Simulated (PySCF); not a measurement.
C₅H₇FO₂Si (SMILES O=C1CC([SiH2]F)=CCO1)

Input

```
{"job": {"kind": "uv", "xc": "PBE0", "basis": "def2-SVPD", "nstates": 8, "ntriplets": 3}, "charge": 0, "multiplicity": 1}
O     -1.138024    -2.727695    -0.655192
C     -1.093142    -1.580010    -0.309757
C     -0.033013    -1.020890     0.624819
C      0.482970     0.280122     0.075670
Si     2.338913     0.596423     0.045116
F      2.862068     0.252858     1.530026
C     -0.446922     1.113290    -0.385296
C     -1.874267     0.663754    -0.354807
O     -1.994363    -0.698171    -0.754864
H     -0.514216    -0.840854     1.592763
H      0.749673    -1.764868     0.764679
H      2.628746     2.004919    -0.164151
H      3.034631    -0.342748    -0.819967
H     -0.221368     2.075259    -0.812999
H     -2.503225     1.224906    -1.047916
H     -2.286060     0.772650     0.660465
```

Run with:

```sh
OMP_NUM_THREADS=1 python probes_run.py task.json out
```

Geometry: GFN2-xTB.

Theory: PBE0/def2-SVPD, SCF density, gas phase in PySCF 2.14.0.

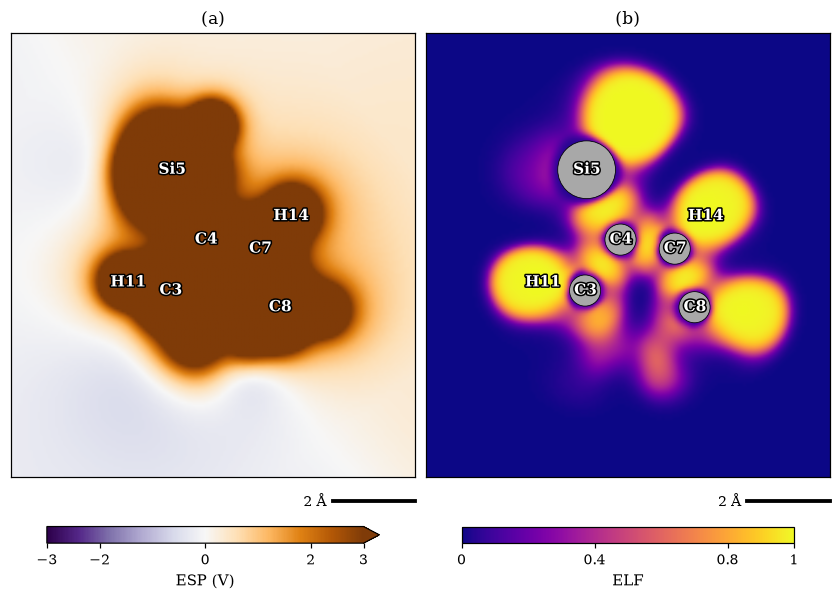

Figure 1. (a) electrostatic potential; (b) ELF on the plane of atoms C4, C7 and C8. Grey discs cover the atomic cores in the ELF map.

Question: What does the map show?

Answer: Atoms in the plane: C, Si and H. C–C (1.33 Å): the ELF peaks at about 0.90 between the atoms (a multiple bond). C–Si (1.88 Å): the ELF peaks at about 1 between the atoms (a covalent bond). C–H (1.08 Å): the ELF climbs to about 1 towards the hydrogen, as it does in any bond to H (an ordinary covalent bond to hydrogen). C–C (1.50 Å): the ELF peaks at about 0.95 between the atoms; a covalent bond. In this plane, outside the dense part of the molecule, the potential is most negative (−0.5 V) near O1, which lies off the plane.

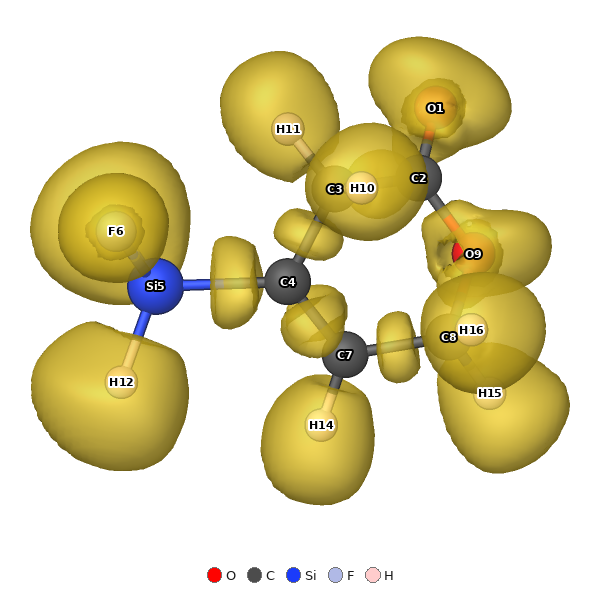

Figure 2. Isosurface of the electron localisation function at 0.75 (yellow), seen across its widest extent. Core shells and regions of very low density are left out.

Question: What do the ELF domains correspond to?

Answer: At this value the surface marks out four regions between bonded C–C atoms (shared pairs), one region between bonded C–Si atoms (shared pairs), seven regions around hydrogen nuclei, two regions on O in which the atom's valence shell and bonds are merged and one region wrapped around F (its lone pairs, merged into a ring or cap).


C–O (1.20 Å): the ELF peaks at about 0.85 between the atoms; a multiple bond.

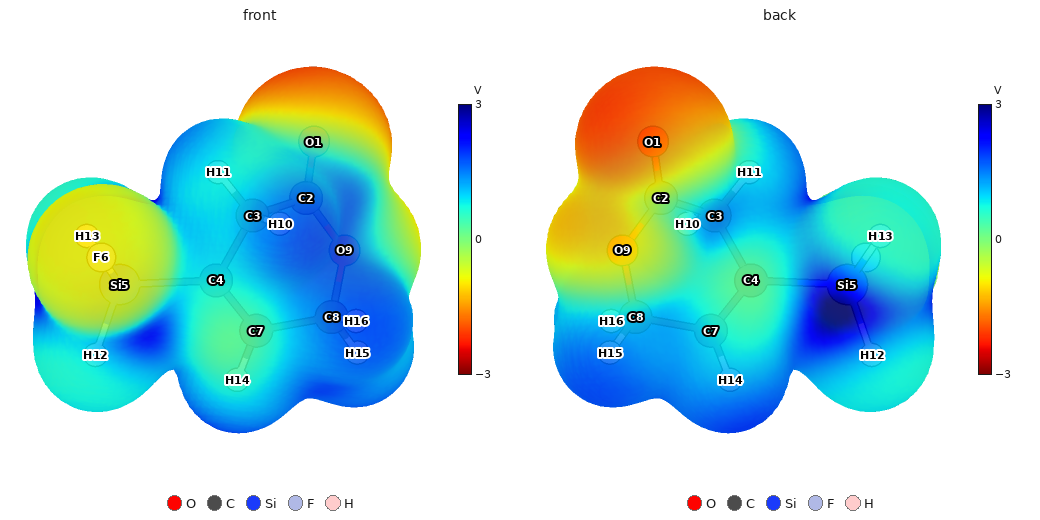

Figure 3. The electrostatic potential painted on the density surface at 0.004 e/bohr³, seen from the front and from behind; the colour scale runs from red (negative) to blue (positive).

Question: Describe the electrostatic potential map.

Answer: The most negative region (about −2.1 V) lies over O1, the most positive (about +2.8 V) over Si5. O1 is a likely acceptor of a hydrogen bond.

Question: How polar is the molecule by this calculation?

Answer: Its dipole moment is 4.43 D.

The TDDFT PBE0/def2-SVPD run behind this (16 atoms in its input) took 2.1 min (wall time) on one thread of Arm Neoverse N1, with a peak memory of 1.1 GiB. The host was shared, so the time is rough.
